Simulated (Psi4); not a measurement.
# C2H2 (acetylene) at PBE0/def2-TZVPPD

Aim: the vertical electron affinity of C2H2 (acetylene) at PBE0/def2-TZVPPD, from 2 runs. 

The calculation is run with Psi4 1.11.

2 further runs of the same task are left out: 1 that didn't finish, 1 set aside as unsound or not needed.

## Step 1: Starting point

C2H2 has 4 atoms, charge 0, and is taken as a singlet. SMILES: `C#C`. Geometry: relaxed at PBE0-D4/def2-TZVP.

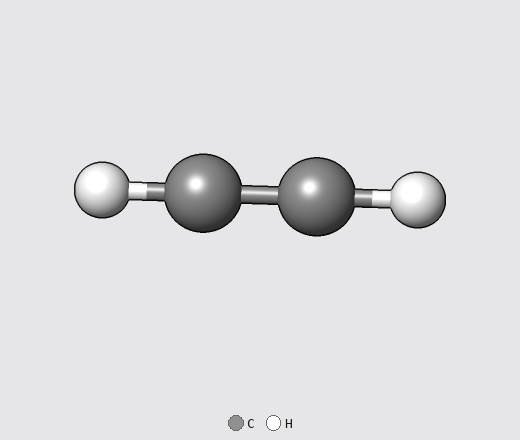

The structure, seen from a chosen angle (carbon grey, hydrogen white).

## Step 2: Energy and gradient at PBE0/def2-TZVPPD

The input, input.in:

```
memory 1600 mb

molecule {
  C      0.29385241    -1.02442053     0.37870112
  C     -0.29385241     1.02442053    -0.37870112
  H      0.81673963    -2.84687241     1.05238848
  H     -0.81673963     2.84687241    -1.05238848
  units bohr
  symmetry c1
}

set {
  puream true
  e_convergence 1e-09
  d_convergence 1e-08
  scf_type pk
  dft_radial_points 99
  dft_spherical_points 590
}

e_tot, wfn = gradient("pbe0/def2-TZVPPD", return_wfn=True)
oeprop(wfn, "WIBERG_LOWDIN_INDICES", "QUADRUPOLE", "LOWDIN_CHARGES", title="PBE0")
print_variables()
```

Launch:

```bash
psi4 -n 1 input.in input.out
```

input.out:

```text
[...]
  Running in c1 symmetry.
[...]
  Nuclear repulsion =   24.845404823087964
[...]
  Multiplicity = 1
[...]
  Nalpha       = 7
  Nbeta        = 7
[...]
    Number of basis functions: 108
[...]
   @RKS iter   1:   -77.07384856357774   -4.74494e-01   5.55456e-03 DIIS/ADIIS
[...]
   @RKS iter   8:   -77.25717715957408   -3.83693e-12   1.19558e-09 DIIS
[...]
    Orbital Energies [Eh]
    ---------------------
    Doubly Occupied:
       1A    -10.233424     2A    -10.230689     3A     -0.779329
       4A     -0.585748     5A     -0.512672     6A     -0.310275
       7A     -0.310275
[...]
  @RKS Final Energy:   -77.25717715957408
   => Energetics <=
    Nuclear Repulsion Energy =             24.8454048230879643
    One-Electron Energy =                -152.0893457208147481
    Two-Electron Energy =                  58.6407516360855752
    DFT Exchange-Correlation Energy =      -8.6539878979328773
    Empirical Dispersion Energy =           0.0000000000000000
    VV10 Nonlocal Energy =                  0.0000000000000000
    Total Energy =                        -77.2571771595740842
[...]
  -Total Gradient:
     Atom            X                  Y                   Z
    ------   -----------------  -----------------  -----------------
       1       -0.000003479726     0.000816488416     0.000001030142
       2        0.000003479726    -0.000816488411    -0.000001030142
       3        0.000001265668    -0.000366385821    -0.000000374690
       4       -0.000001265668     0.000366385816     0.000000374690
[...]
 Multipole Moments:
 ------------------------------------------------------------------------------------
     Multipole            Electronic (a.u.)      Nuclear  (a.u.)        Total (a.u.)
 ------------------------------------------------------------------------------------
 L = 1.  Multiply by 2.5417464519 to convert [e a0] to [Debye]
 Dipole X            :          0.0000000            0.0000000            0.0000000
 Dipole Y            :         -0.0000000            0.0000000           -0.0000000
 Dipole Z            :         -0.0000000            0.0000000           -0.0000000
 Magnitude           :                                                    0.0000000
 L = 2.  Multiply by 1.3450342976 to convert [e a0^2] to [Debye ang]
 Quadrupole XX       :        -10.1344460            0.0000000          -10.1344460
 Quadrupole XY       :          0.0005379           -0.0007345           -0.0001966
[...]
```

Run time: 25 s. Hardware: 1 thread of Intel Xeon Platinum 8259CL at 2.50GHz (Skylake/Cascade Lake), shared host; peak memory 0.57 GiB.

## Step 3: The doublet anion: a single-point energy at UPBE0/def2-TZVPPD

The input, c2h2.xyz:

```xyz
4
C2H2
C      0.155500    -0.542100     0.200400
C     -0.155500     0.542100    -0.200400
H      0.432200    -1.506500     0.556900
H     -0.432200     1.506500    -0.556900
```

The input, job.py:

```python
import psi4

psi4.set_memory('1600 MB')
psi4.set_num_threads(1)
psi4.set_output_file('psi4.out', False)

with open('c2h2.xyz') as f:
    atoms = ''.join(f.readlines()[2:])
molecule = psi4.geometry('-1 2\n' + atoms + 'symmetry c1')

options = {'basis': 'def2-TZVPPD', 'reference': 'uks', 'puream': True, 'e_convergence': 1e-09, 'd_convergence': 1e-08, 'scf_type': 'pk', 'dft_radial_points': 99, 'dft_spherical_points': 590, 'maxiter': 200}
psi4.set_options(options)

energy_value, wavefunction = psi4.energy("pbe0", molecule=molecule, return_wfn=True)
psi4.oeprop(wavefunction, "WIBERG_LOWDIN_INDICES", "QUADRUPOLE", "DIPOLE", title="PBE0")
print(f'total energy {energy_value:.8f} hartree = {energy_value * 27.211386:.5f} eV')
```

Launch:

```bash
python job.py
```

psi4.out:

```text
[...]
  Running in c1 symmetry.
[...]
  Nuclear repulsion =   24.845404811350292
[...]
  Multiplicity = 2
[...]
  Nalpha       = 8
  Nbeta        = 7
[...]
    Number of basis functions: 108
[...]
   @UKS iter   1:   -76.68885969257865   -8.95042e-02   8.21422e-03 DIIS/ADIIS
[...]
   @UKS iter  12:   -77.20122251433747   -1.35771e-10   8.38828e-09 DIIS
[...]
   @S^2 Observed:                7.500277940E-01
[...]
    Orbital Energies [Eh]
    ---------------------
    Alpha Occupied:
       1A    -10.070386     2A    -10.067648     3A     -0.617512
       4A     -0.423681     5A     -0.350979     6A     -0.148771
       7A     -0.148771     8A      0.092168
    Alpha Virtual:
       9A      0.132305    10A      0.177793    11A      0.177793
      12A      0.203833    13A      0.259269    14A      0.275435
      15A      0.275435    16A      0.328065    17A      0.328065
      18A      0.340861    19A      0.340861    20A      0.351645
      21A      0.361970    22A      0.411483    23A      0.434540
      24A      0.434540    25A      0.440231    26A      0.452177
[...]
  @UKS Final Energy:   -77.20122251433747
   => Energetics <=
    Nuclear Repulsion Energy =             24.8454048113502921
    One-Electron Energy =                -154.2973103804772848
    Two-Electron Energy =                  60.9771092118852849
    DFT Exchange-Correlation Energy =      -8.7264261570957515
    Empirical Dispersion Energy =           0.0000000000000000
    VV10 Nonlocal Energy =                  0.0000000000000000
    Total Energy =                        -77.2012225143374735
[...]
 Multipole Moments:
 ------------------------------------------------------------------------------------
     Multipole            Electronic (a.u.)      Nuclear  (a.u.)        Total (a.u.)
 ------------------------------------------------------------------------------------
 L = 1.  Multiply by 2.5417464519 to convert [e a0] to [Debye]
 Dipole X            :          0.0000000            0.0000000            0.0000000
 Dipole Y            :          0.0000046            0.0000000            0.0000046
 Dipole Z            :         -0.0000000            0.0000000           -0.0000000
 Magnitude           :                                                    0.0000046
 L = 2.  Multiply by 1.3450342976 to convert [e a0^2] to [Debye ang]
 Quadrupole XX       :        -23.4582630            0.0000000          -23.4582629
 Quadrupole XY       :          0.0007473           -0.0007345            0.0000128
[...]
```

On the terminal:

```text
total energy -77.20122251 hartree = -2100.75227 eV
```

Wall time 29 s (1 thread of Intel Xeon Platinum 8259CL at 2.50GHz (Skylake/Cascade Lake), shared host); peak memory 0.58 GiB.

## Step 4: Results

Level: PBE0/def2-TZVPPD.

| quantity | value |
| --- | --- |
| singlet C2H2: total energy | -77.25718 Eh |
| singlet C2H2: dipole moment | 0.00 D |
| singlet C2H2: HOMO energy | -8.44 eV |
| singlet C2H2: LUMO energy | 0.72 eV |
| singlet C2H2: HOMO–LUMO gap | 9.17 eV |
| singlet C2H2: largest force on an atom | 0.042 eV/Å |
| doublet anion: total energy | -77.20122 Eh |
| doublet anion: HOMO energy (highest over α and β) | 2.51 eV |
| doublet anion: LUMO energy (lowest over α and β) | 3.60 eV |
| doublet anion: ⟨S²⟩ | 0.750 |
| vertical electron affinity (to the doublet anion) | -1.523 eV |

**Reading.** The anion lies 1.52 eV (147 kJ/mol) above the neutral: the electron isn't bound at this level, and such a value depends on the basis. The HOMO (doublet anion) lies at positive energy, 2.51 eV; only total energies tell whether the electron is bound.
